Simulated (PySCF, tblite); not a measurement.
# CH₃BGeO: diradical character

Aim: compute the diradical character of CH₃BGeO (`[BH2][Ge][CH]=O`).

Programs: tblite 0.8.0 and PySCF 2.14.0, with routines of our own; each step states its level. All values are computed. Atoms count from 0.

## 1. The starting structure

7 atoms, charge 0, high-spin multiplicity 3; geometry from: distance geometry.

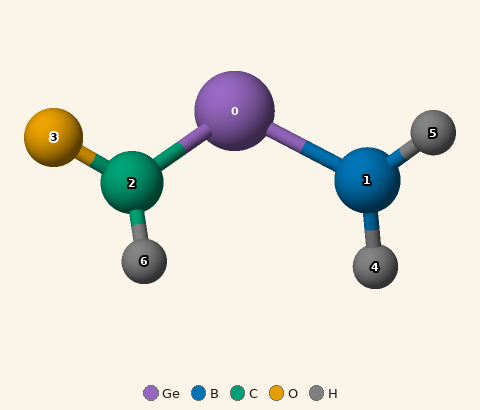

The starting geometry (germanium purple, boron blue, carbon teal, oxygen amber, hydrogen grey).

## 2. Geometry optimisation with GFN2-xTB, multiplicity 3

What the job is given:

```
{"job": {"kind": "relax", "method": "GFN2-xTB"}, "charge": 0, "multiplicity": 3}
Ge    -0.057200     0.171600    -1.006200
B      1.604900    -0.049500     0.101000
C     -1.575000     0.050700     0.148500
O     -2.629100     0.532300    -0.245500
H      1.742400    -1.066200     0.710700
H      2.401400     0.798800     0.061500
H     -1.487500    -0.437700     1.129600
```

Launch:

```bash
$ OMP_NUM_THREADS=1 python exch_run.py task.json out
```

One launch serves the whole session: the jobs run in the order shown.

The log of the run:

```text
step      E/eV     max force
  0    -292.59514    3.199
  1    -292.70888    2.650
  2    -292.78399    0.871
  3    -292.83431    0.677
  4    -292.86855    0.692
  5    -292.88938    0.398
  6    -292.90256    0.372
  7    -292.91396    0.400
  8    -292.92969    0.515
  9    -292.94446    0.385
 10    -292.95672    0.407
 11    -292.96797    0.430
 12    -292.97819    0.387
 13    -292.98950    0.488
 14    -293.00258    0.485
 15    -293.01640    0.420
 16    -293.03252    0.471
 17    -293.05007    0.466
 18    -293.06397    0.351
 19    -293.07472    0.344
 20    -293.08934    0.426
 21    -293.10323    0.489
 22    -293.08140    1.063
 23    -293.11201    0.277
 24    -293.11392    0.173
 25    -293.11667    0.140
 26    -293.11778    0.132
 27    -293.11983    0.112
 28    -293.12027    0.067
 29    -293.12051    0.047
 30    -293.12063    0.041
 31    -293.12073    0.032
 32    -293.12082    0.032
 33    -293.12093    0.039
 34    -293.12105    0.040
 35    -293.12115    0.037
 36    -293.12120    0.021
 37    -293.12122    0.016
```

Relaxation path: (not every step is listed) (the energy doesn't fall at every step)

| step | energy from step 0 (eV) | largest force (eV/Å) |
| --- | --- | --- |
| 0 | 0.0000 | 3.1987 |
| 1 | -0.1137 | 2.6497 |
| 2 | -0.1889 | 0.8708 |
| 3 | -0.2392 | 0.6768 |
| 4 | -0.2734 | 0.6915 |
| 5 | -0.2942 | 0.3982 |
| 6 | -0.3074 | 0.3724 |
| 7 | -0.3188 | 0.4003 |
| 8 | -0.3345 | 0.5148 |
| 10 | -0.3616 | 0.4072 |
| 12 | -0.3830 | 0.3871 |
| 14 | -0.4074 | 0.4848 |
| 16 | -0.4374 | 0.4713 |
| 18 | -0.4688 | 0.3509 |
| 20 | -0.4942 | 0.4265 |
| 22 | -0.4863 | 1.0635 |
| 24 | -0.5188 | 0.1732 |
| 26 | -0.5226 | 0.1316 |
| 28 | -0.5251 | 0.0666 |
| 30 | -0.5255 | 0.0415 |
| 32 | -0.5257 | 0.0322 |
| 33 | -0.5258 | 0.0389 |
| 34 | -0.5259 | 0.0398 |
| 35 | -0.5260 | 0.0367 |
| 36 | -0.5261 | 0.0207 |
| 37 | -0.5261 | 0.0164 |

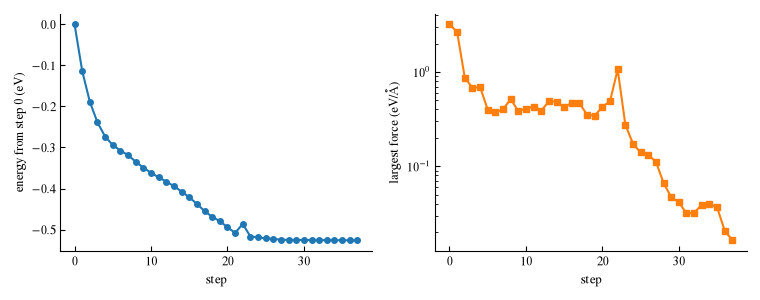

Energy and force, step by step.

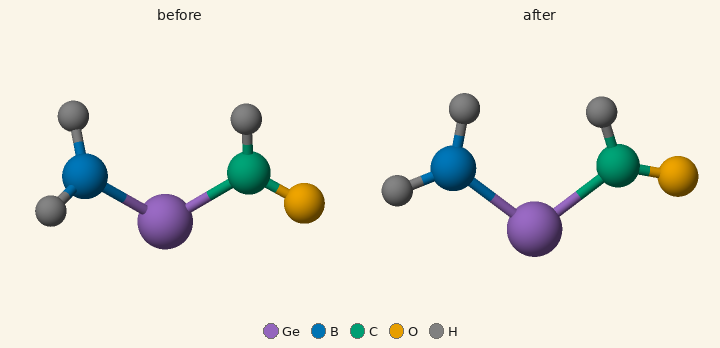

The geometry before (left) and after (right).

Close pairs (by a distance rule), those that changed most:

| bond | before (Å) | after (Å) | change (Å) |
| --- | --- | --- | --- |
| Ge0–C2 | 1.911 | 2.012 | +0.101 |
| B1–H4 | 1.193 | 1.169 | -0.024 |
| C2–O3 | 1.224 | 1.204 | -0.020 |
| C2–H6 | 1.099 | 1.117 | +0.018 |
| Ge0–B1 | 2.009 | 2.013 | +0.004 |
| B1–H5 | 1.164 | 1.166 | +0.002 |

The end geometry stands in the next job.

## 3. Optimising the geometry at PBE0-D3(BJ)/def2-SVP, multiplicity 3

What the job is given:

```
{"job": {"kind": "geom", "xc": "PBE0", "basis": "def2-SVP", "d3": "d3bj", "grid": 1, "mult": 3}, "charge": 0, "multiplicity": 3}
Ge     0.012973     0.737523    -0.903566
B      1.599800     0.005290     0.096127
C     -1.612625     0.056349     0.065887
O     -2.789350     0.182438    -0.156214
H      1.380048    -0.685556     1.013529
H      2.694730     0.238011    -0.230844
H     -1.279008    -0.524247     0.960525
```

The log of the run:

```text
step   0  E = -2216.08088688  max force = 0.026901
step   1  E = -2216.08332041  max force = 0.006792
step   2  E = -2216.08358445  max force = 0.003353
step   3  E = -2216.08373208  max force = 0.002703
step   4  E = -2216.08378727  max force = 0.002416
step   5  E = -2216.08381057  max force = 0.000816
step   6  E = -2216.08381407  max force = 0.000155
optimisation converged
```

It took 48 s on 1 thread of Arm Neoverse N1, shared host; peak memory 0.35 GiB.

Relaxation path:

| step | energy from step 0 (eV) | largest force component (eV/Å) |
| --- | --- | --- |
| 0 | 0.0000 | 1.3833 |
| 1 | -0.0662 | 0.3493 |
| 2 | -0.0734 | 0.1724 |
| 3 | -0.0774 | 0.1390 |
| 4 | -0.0789 | 0.1242 |
| 5 | -0.0796 | 0.0420 |
| 6 | -0.0797 | 0.0080 |

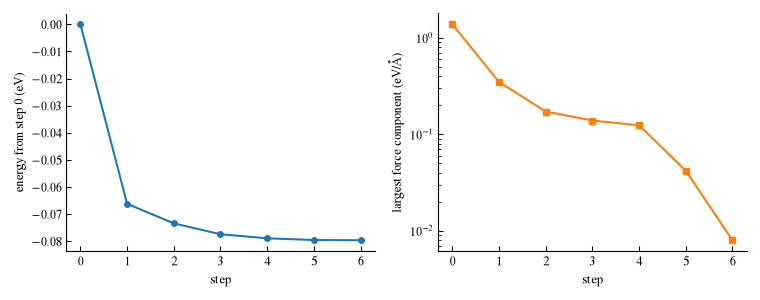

Energy and largest force along the relaxation.

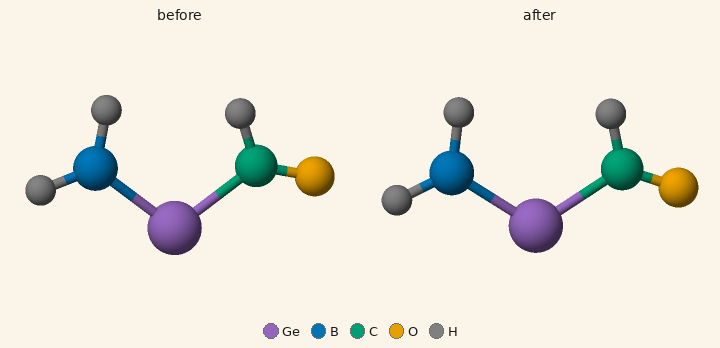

Before and after, at one scale.

Distances of close pairs at the start and the end, largest changes first:

| bond | before (Å) | after (Å) | change (Å) |
| --- | --- | --- | --- |
| B1–H4 | 1.169 | 1.211 | +0.042 |
| B1–H5 | 1.166 | 1.205 | +0.038 |
| Ge0–C2 | 2.012 | 2.027 | +0.015 |
| C2–H6 | 1.117 | 1.131 | +0.013 |
| C2–O3 | 1.204 | 1.193 | -0.011 |
| Ge0–B1 | 2.013 | 2.016 | +0.002 |

The final coordinates are the input of the step that follows.

| at the end point | value |
| --- | --- |
| point group (found at 0.08 Å tolerance) | Cs |
| dipole moment (D) | n/a |
| ⟨S²⟩ | 2.004 |

## 4. Relaxing the molecule at PBE0-D3(BJ)/def2-SVP, multiplicity 1 (broken symmetry allowed)

What the job is given:

```
{"job": {"kind": "geom", "xc": "PBE0", "basis": "def2-SVP", "d3": "d3bj", "grid": 1, "mult": 1, "from_first": true, "bs": true}, "charge": 0, "multiplicity": 1}
Ge     0.004981     0.654874    -0.807894
B      1.689970    -0.001980     0.082555
C     -1.710962     0.054990     0.088740
O     -2.833576     0.306774    -0.228118
H      1.555867    -0.691593     1.068774
H      2.780370     0.278536    -0.345588
H     -1.480081    -0.591794     0.986976
```

The log of the run:

```text
step   0  E = -2216.07602379  max force = 0.002600
step   1  E = -2216.07605471  max force = 0.001921
step   2  E = -2216.07608984  max force = 0.000744
step   3  E = -2216.07610547  max force = 0.000818
step   4  E = -2216.07611772  max force = 0.000796
step   5  E = -2216.07680845  max force = 0.004837
step   6  E = -2216.07902903  max force = 0.005568
step   7  E = -2216.08614956  max force = 0.013199
step   8  E = -2216.09126577  max force = 0.013349
step   9  E = -2216.09433968  max force = 0.012822
step  10  E = -2216.09665215  max force = 0.008586
step  11  E = -2216.09807736  max force = 0.007874
step  12  E = -2216.10011040  max force = 0.006540
step  13  E = -2216.10087307  max force = 0.004400
step  14  E = -2216.10101366  max force = 0.001516
step  15  E = -2216.10102427  max force = 0.000454
step  16  E = -2216.10102491  max force = 0.000235
optimisation converged
```

Run time: 2.1 min. Hardware: 1 thread of Arm Neoverse N1, shared host; peak memory 0.36 GiB.

Step by step:

| step | energy from step 0 (eV) | largest force component (eV/Å) |
| --- | --- | --- |
| 0 | 0.0000 | 0.1337 |
| 1 | -0.0008 | 0.0988 |
| 2 | -0.0018 | 0.0383 |
| 3 | -0.0022 | 0.0421 |
| 4 | -0.0026 | 0.0409 |
| 5 | -0.0214 | 0.2487 |
| 6 | -0.0818 | 0.2863 |
| 7 | -0.2755 | 0.6787 |
| 8 | -0.4148 | 0.6864 |
| 9 | -0.4984 | 0.6593 |
| 10 | -0.5613 | 0.4415 |
| 11 | -0.6001 | 0.4049 |
| 12 | -0.6554 | 0.3363 |
| 13 | -0.6762 | 0.2263 |
| 14 | -0.6800 | 0.0780 |
| 15 | -0.6803 | 0.0233 |
| 16 | -0.6803 | 0.0121 |

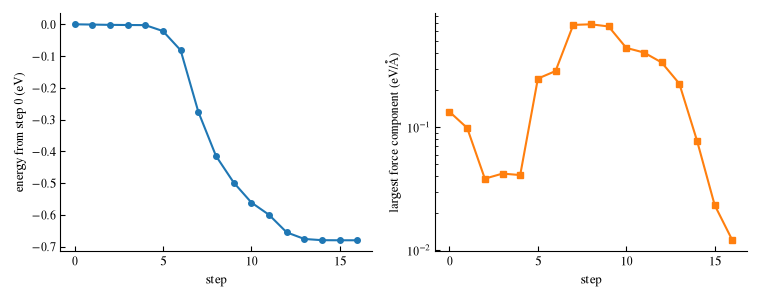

Energy and largest force along the relaxation.

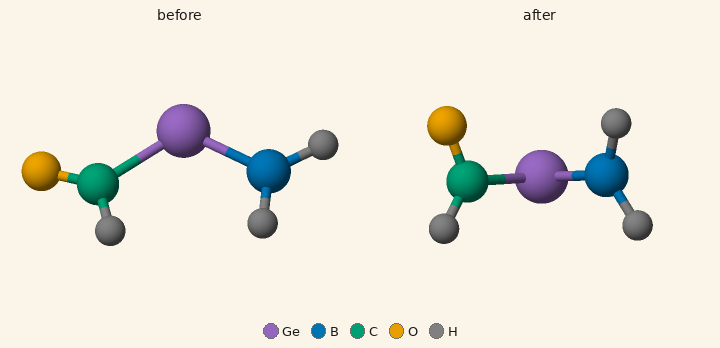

The geometry before (left) and after (right).

Close pairs (by a distance rule), those that changed most:

| bond | before (Å) | after (Å) | change (Å) |
| --- | --- | --- | --- |
| C2–O3 | 1.193 | 1.206 | +0.012 |
| C2–H6 | 1.131 | 1.122 | -0.009 |
| B1–H5 | 1.205 | 1.210 | +0.006 |
| Ge0–B1 | 2.016 | 2.021 | +0.005 |
| B1–H4 | 1.211 | 1.213 | +0.002 |
| Ge0–C2 | 2.027 | 2.025 | -0.002 |

The end geometry:

| atom | x (Å) | y (Å) | z (Å) |
| --- | --- | --- | --- |
| Ge0 | -0.0960 | -0.5787 | -1.2670 |
| B1 | 1.3631 | -0.1220 | 0.0552 |
| C2 | -1.3811 | 0.0513 | 0.1661 |
| O3 | -1.6473 | 1.2200 | 0.0373 |
| H4 | 1.9202 | -0.9954 | 0.6862 |
| H5 | 1.7190 | 1.0228 | 0.2206 |
| H6 | -1.8713 | -0.5881 | 0.9471 |

| at the end point | value |
| --- | --- |
| point group (found at 0.08 Å tolerance) | C1 |
| dipole moment (D) | n/a |
| ⟨S²⟩ | 0.000 |

## 5. Diradical character: CASSCF and SC-NEVPT2/def2-SVP (2,2), geometry of multiplicity 3

What the job is given:

```
{"job": {"kind": "cas", "basis": "def2-SVP", "active": "magnetic"}, "charge": 0, "high_spin_multiplicity": 3}
Ge     0.004981     0.654874    -0.807894
B      1.689970    -0.001980     0.082555
C     -1.710962     0.054990     0.088740
O     -2.833576     0.306774    -0.228118
H      1.555867    -0.691593     1.068774
H      2.780370     0.278536    -0.345588
H     -1.480081    -0.591794     0.986976
```

Method: CASSCF and SC-NEVPT2/def2-SVP spin states, gas phase.

The log of the run:

```text
start orbitals: natural orbitals of the high-spin HF determinant (converged)
active space: 2 electrons in 2 orbitals, 26 closed; orbitals optimised for multiplicities 3 1
macro   0  E = -2214.0343524244  dE =  0.000e+00  |g| = 1.391e-01
macro   1  E = -2214.0390136090  dE = -4.661e-03  |g| = 4.496e-02
macro   2  E = -2214.0397424573  dE = -7.288e-04  |g| = 2.770e-02
macro   3  E = -2214.0398533125  dE = -1.109e-04  |g| = 1.500e-02
macro   4  E = -2214.0399040209  dE = -5.071e-05  |g| = 6.449e-03
macro   5  E = -2214.0399194898  dE = -1.547e-05  |g| = 4.224e-03
macro   6  E = -2214.0399224154  dE = -2.926e-06  |g| = 2.469e-03
macro   7  E = -2214.0399230882  dE = -6.728e-07  |g| = 6.668e-04
macro   8  E = -2214.0399232747  dE = -1.865e-07  |g| = 4.700e-04
macro   9  E = -2214.0399234362  dE = -1.614e-07  |g| = 4.497e-04
macro  10  E = -2214.0399235917  dE = -1.555e-07  |g| = 4.700e-04
macro  11  E = -2214.0399237794  dE = -1.877e-07  |g| = 4.483e-04
macro  12  E = -2214.0399239341  dE = -1.547e-07  |g| = 3.436e-04
macro  13  E = -2214.0399240102  dE = -7.618e-08  |g| = 1.851e-04
CASSCF converged, mean energy = -2214.0399240102
2S+1 = 3  root 0  E(CAS) = -2214.05357364  E(NEVPT2) = -2214.63869021  occupations 1.000 1.000
2S+1 = 1  root 0  E(CAS) = -2214.02627438  E(NEVPT2) = -2214.61357052  occupations 1.722 0.278
2S+1 = 1  root 1  E(CAS) = -2213.99185818  E(NEVPT2) = -2214.60811433  occupations 1.010 0.990
2S+1 = 1  root 2  E(CAS) = -2213.93704369  E(NEVPT2) = -2214.56225178  occupations 1.722 0.278
D(spin-spin) = 0.1295 cm-1, E/D = 0.220
D(spin-orbit) = 34.8651 cm-1, D(total) = 34.9929 cm-1, E/D = 0.001
```

Run time: 5.7 s. Hardware: 1 thread of Arm Neoverse N1, shared host; peak memory 0.36 GiB.

From this job:

| quantity | value |
| --- | --- |
| J (CASSCF) | 2996 cm⁻¹ |
| J (NEVPT2) | 2757 cm⁻¹ |
| low less high spin (NEVPT2) | 15.8 kcal/mol |
| diradical index y0 | 0.28 |
| zero-field D | 34.993 cm⁻¹ |

Mulliken spin populations of the high-spin state:

| atom | value (e) |
| --- | --- |
| Ge0 | 1.73 |
| B1 | 0.17 |
| C2 | 0.04 |
| O3 | 0.03 |
| H4 | 0.01 |
| H5 | 0.00 |
| H6 | 0.02 |

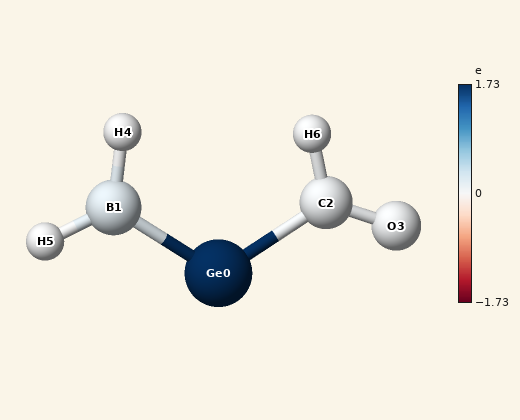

Mulliken spin populations of the high-spin state, as colours on the atoms.

## 6. Diradical character: CASSCF and SC-NEVPT2/def2-SVP (4,4), geometry of multiplicity 3

The job, as its differences from that of step 5:

```diff
@@ -1,2 +1,2 @@
-{"job": {"kind": "cas", "basis": "def2-SVP", "active": "magnetic"}, "charge": 0, "high_spin_multiplicity": 3}
+{"job": {"kind": "cas", "basis": "def2-SVP", "active": "natural", "max": 6, "thr": 0.006, "orbitals": "average"}, "charge": 0, "high_spin_multiplicity": 3}
 Ge     0.004981     0.654874    -0.807894
```

Level: CASSCF and SC-NEVPT2/def2-SVP spin states, gas phase.

The log of the run:

```text
start orbitals: natural orbitals of the high-spin HF determinant (converged)
active space: 4 electrons in 4 orbitals, 25 closed; orbitals optimised for multiplicities 3 1
macro   0  E = -2214.0672870233  dE =  0.000e+00  |g| = 1.860e-01
macro   1  E = -2214.0738409414  dE = -6.554e-03  |g| = 5.649e-02
macro   2  E = -2214.0746324551  dE = -7.915e-04  |g| = 2.587e-02
macro   3  E = -2214.0747461658  dE = -1.137e-04  |g| = 1.398e-02
macro   4  E = -2214.0747957401  dE = -4.957e-05  |g| = 6.046e-03
macro   5  E = -2214.0748137229  dE = -1.798e-05  |g| = 3.360e-03
macro   6  E = -2214.0748168685  dE = -3.146e-06  |g| = 1.165e-03
macro   7  E = -2214.0748172616  dE = -3.931e-07  |g| = 3.878e-04
macro   8  E = -2214.0748173133  dE = -5.172e-08  |g| = 1.666e-04
CASSCF converged, mean energy = -2214.0748173133
2S+1 = 3  root 0  E(CAS) = -2214.08787043  E(NEVPT2) = -2214.63795122  occupations 1.921 1.002 1.000 0.077
2S+1 = 3  root 1  E(CAS) = -2213.85314581  E(NEVPT2) = -2214.42302641  occupations 1.536 1.010 1.000 0.454
2S+1 = 1  root 0  E(CAS) = -2214.06176420  E(NEVPT2) = -2214.61298378  occupations 1.917 1.743 0.263 0.077
2S+1 = 1  root 1  E(CAS) = -2214.02672881  E(NEVPT2) = -2214.60730429  occupations 1.921 1.010 0.993 0.077
2S+1 = 1  root 2  E(CAS) = -2213.97022137  E(NEVPT2) = -2214.56187674  occupations 1.929 1.741 0.256 0.075
D(spin-spin) = 0.1292 cm-1, E/D = 0.219
D(spin-orbit) = 35.1241 cm-1, D(total) = 35.2510 cm-1, E/D = 0.001
```

Run time: 3.2 s. Hardware: 1 thread of Arm Neoverse N1, shared host; peak memory 0.36 GiB.

Key values:

| quantity | value |
| --- | --- |
| J (CASSCF) | 2865 cm⁻¹ |
| J (NEVPT2) | 2740 cm⁻¹ |
| low less high spin (NEVPT2) | 15.7 kcal/mol |
| diradical index y0 | 0.26 |
| zero-field D | 35.251 cm⁻¹ |

## 7. Diradical character: HF/def2-SVP, geometry of multiplicity 3

What the job is given:

```
{"job": {"kind": "bs", "xc": "HF", "basis": "def2-SVP", "rks": true, "grid": 1}, "charge": 0, "high_spin_multiplicity": 3}
Ge     0.004981     0.654874    -0.807894
B      1.689970    -0.001980     0.082555
C     -1.710962     0.054990     0.088740
O     -2.833576     0.306774    -0.228118
H      1.555867    -0.691593     1.068774
H      2.780370     0.278536    -0.345588
H     -1.480081    -0.591794     0.986976
```

Level: HF/def2-SVP high-spin, broken-symmetry and restricted single points, gas phase.

The log of the run:

```text
high-spin state, multiplicity 3
final grid: 62784 points
cycle   1  E = -2213.8995015826  dE = -3.122e-01  |g| = 5.031e-01  |ddm| = 1.987e+00
cycle   2  E = -2213.9743643992  dE = -7.486e-02  |g| = 4.383e-01  |ddm| = 7.516e-01
cycle   3  E = -2214.0506103202  dE = -7.625e-02  |g| = 5.752e-02  |ddm| = 3.517e-01
cycle   4  E = -2214.0574156353  dE = -6.805e-03  |g| = 2.561e-02  |ddm| = 1.607e-01
cycle   5  E = -2214.0592279498  dE = -1.812e-03  |g| = 1.422e-02  |ddm| = 8.192e-02
cycle   6  E = -2214.0599074339  dE = -6.795e-04  |g| = 7.801e-03  |ddm| = 5.563e-02
cycle   7  E = -2214.0601215933  dE = -2.142e-04  |g| = 4.995e-03  |ddm| = 3.145e-02
cycle   8  E = -2214.0602189871  dE = -9.739e-05  |g| = 4.047e-03  |ddm| = 1.771e-02
cycle   9  E = -2214.0602930370  dE = -7.405e-05  |g| = 3.506e-03  |ddm| = 1.421e-02
cycle  10  E = -2214.0603716850  dE = -7.865e-05  |g| = 3.053e-03  |ddm| = 1.572e-02
cycle  11  E = -2214.0604606192  dE = -8.893e-05  |g| = 2.480e-03  |ddm| = 2.014e-02
cycle  12  E = -2214.0605510566  dE = -9.044e-05  |g| = 1.785e-03  |ddm| = 2.739e-02
cycle  13  E = -2214.0605905023  dE = -3.945e-05  |g| = 6.416e-04  |ddm| = 2.317e-02
cycle  14  E = -2214.0605944549  dE = -3.953e-06  |g| = 2.461e-04  |ddm| = 8.062e-03
cycle  15  E = -2214.0605946443  dE = -1.894e-07  |g| = 1.251e-04  |ddm| = 1.212e-03
cycle  16  E = -2214.0605947116  dE = -6.731e-08  |g| = 7.857e-05  |ddm| = 8.105e-04
cycle  17  E = -2214.0605947392  dE = -2.752e-08  |g| = 3.616e-05  |ddm| = 4.532e-04
cycle  18  E = -2214.0605947462  dE = -7.024e-09  |g| = 1.715e-05  |ddm| = 2.349e-04
converged SCF energy = -2214.0605947462

broken-symmetry state, M_S = 0, start: spins of the second site flipped
final grid: 30376 points
cycle   1  E = -2214.0430448798  dE = -9.153e-03  |g| = 3.387e-02  |ddm| = 1.814e-01
cycle   2  E = -2214.0449477082  dE = -1.903e-03  |g| = 1.782e-02  |ddm| = 8.574e-02
cycle   3  E = -2214.0458039790  dE = -8.563e-04  |g| = 9.022e-03  |ddm| = 7.177e-02
cycle   4  E = -2214.0459720705  dE = -1.681e-04  |g| = 7.046e-03  |ddm| = 1.858e-02
cycle   5  E = -2214.0461888628  dE = -2.168e-04  |g| = 5.376e-03  |ddm| = 2.828e-02
cycle   6  E = -2214.0462938606  dE = -1.050e-04  |g| = 5.046e-03  |ddm| = 1.302e-02
cycle   7  E = -2214.0464872036  dE = -1.933e-04  |g| = 4.216e-03  |ddm| = 2.520e-02
cycle   8  E = -2214.0467984107  dE = -3.112e-04  |g| = 2.414e-03  |ddm| = 5.787e-02
cycle   9  E = -2214.0468635819  dE = -6.517e-05  |g| = 9.803e-04  |ddm| = 3.080e-02
cycle  10  E = -2214.0468664410  dE = -2.859e-06  |g| = 4.882e-04  |ddm| = 3.810e-03
cycle  11  E = -2214.0468681952  dE = -1.754e-06  |g| = 2.224e-04  |ddm| = 5.816e-03
cycle  12  E = -2214.0468683158  dE = -1.206e-07  |g| = 9.068e-05  |ddm| = 1.332e-03
cycle  13  E = -2214.0468683540  dE = -3.823e-08  |g| = 5.527e-05  |ddm| = 5.589e-04
cycle  14  E = -2214.0468683700  dE = -1.602e-08  |g| = 4.463e-05  |ddm| = 2.349e-04
cycle  15  E = -2214.0468683882  dE = -1.815e-08  |g| = 3.666e-05  |ddm| = 3.253e-04
cycle  16  E = -2214.0468684015  dE = -1.337e-08  |g| = 3.316e-05  |ddm| = 2.618e-04
cycle  17  E = -2214.0468684128  dE = -1.130e-08  |g| = 3.213e-05  |ddm| = 2.276e-04
cycle  18  E = -2214.0468684212  dE = -8.320e-09  |g| = 3.194e-05  |ddm| = 1.694e-04
converged SCF energy = -2214.0468684212

<S^2> high spin = 2.0470, broken symmetry = 1.0899
E(HS) - E(BS) = -3012.58 cm-1
J_noodleman = 3012.58 cm-1
J_unprojected = 1506.29 cm-1
J_yamaguchi = 3147.80 cm-1

restricted closed-shell singlet
final grid: 30376 points
cycle   1  E = -2214.0151118548  dE = -1.252e-02  |g| = 4.597e-02  |ddm| = 5.547e-01
cycle   2  E = -2214.0156066896  dE = -4.948e-04  |g| = 2.354e-02  |ddm| = 1.134e-01
cycle   3  E = -2214.0156863899  dE = -7.970e-05  |g| = 5.163e-03  |ddm| = 3.371e-02
cycle   4  E = -2214.0157003921  dE = -1.400e-05  |g| = 1.812e-03  |ddm| = 2.692e-02
cycle   5  E = -2214.0157017973  dE = -1.405e-06  |g| = 7.670e-04  |ddm| = 6.960e-03
cycle   6  E = -2214.0157020222  dE = -2.250e-07  |g| = 1.768e-04  |ddm| = 2.519e-03
cycle   7  E = -2214.0157020695  dE = -4.727e-08  |g| = 9.512e-05  |ddm| = 7.636e-04
cycle   8  E = -2214.0157020982  dE = -2.873e-08  |g| = 7.156e-05  |ddm| = 4.418e-04
cycle   9  E = -2214.0157021266  dE = -2.842e-08  |g| = 6.304e-05  |ddm| = 4.879e-04
cycle  10  E = -2214.0157021631  dE = -3.645e-08  |g| = 5.491e-05  |ddm| = 7.044e-04
cycle  11  E = -2214.0157022307  dE = -6.761e-08  |g| = 3.669e-05  |ddm| = 1.731e-03
cycle  12  E = -2214.0157022662  dE = -3.554e-08  |g| = 2.054e-05  |ddm| = 1.613e-03
cycle  13  E = -2214.0157022729  dE = -6.689e-09  |g| = 1.432e-05  |ddm| = 6.113e-04
converged SCF energy = -2214.0157022729
```

Wall time 3.4 s (1 thread of Arm Neoverse N1, shared host); peak memory 0.36 GiB.

In short:

| quantity | value |
| --- | --- |
| J (Yamaguchi) | 3148 cm⁻¹ |
| low less high spin, projected | 18.4 kcal/mol |
| closed shell less high spin (no spin gap: the broken-symmetry state lies far lower) | 28.2 kcal/mol |

(Part 1 of 4 ends here.)
